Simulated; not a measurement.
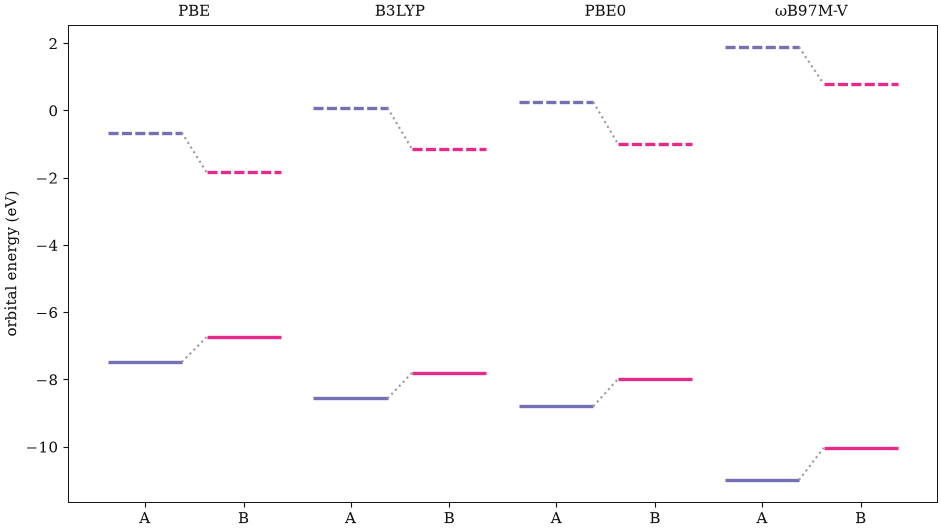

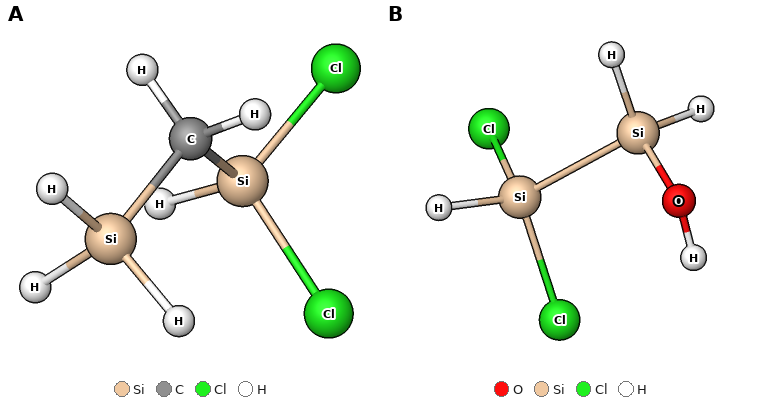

One change: A, CH₆Cl₂Si₂ (SMILES [SiH3]C[SiH](Cl)Cl), becomes B, Si₂H₄OCl₂ (SMILES O[SiH2][SiH](Cl)Cl). CH₅Si (bound through C) on Si is replaced by SiH₃O (bound through Si). HOMO (solid) and LUMO (dashed) computed in def2-TZVPP at PBE0-D4/def2-TZVP geometries, both minima by their frequencies, gas phase. Empty levels above zero depend strongly on the basis.

What does the change do to HOMO and LUMO?

Answer. PBE: the HOMO rises by 0.74 eV, the LUMO falls by 1.18 eV, and the separation goes from 6.83 to 4.91 eV. B3LYP: the HOMO rises by 0.77 eV, the LUMO falls by 1.24 eV, and the separation goes from 8.64 to 6.64 eV. PBE0: the HOMO rises by 0.81 eV, the LUMO falls by 1.24 eV, and the separation goes from 9.05 to 6.99 eV. ωB97M-V: the HOMO rises by 0.96 eV, the LUMO falls by 1.10 eV, and the separation goes from 12.88 to 10.82 eV.

Do the functionals agree on the effect?

Answer. They agree on the direction for both levels; the HOMO shift lies between 0.74 and 0.96 eV and the LUMO shift between −1.24 and −1.10 eV, while the separations themselves differ by up to 6.1 eV between functionals.

Caveats: one conformer of each flexible molecule.
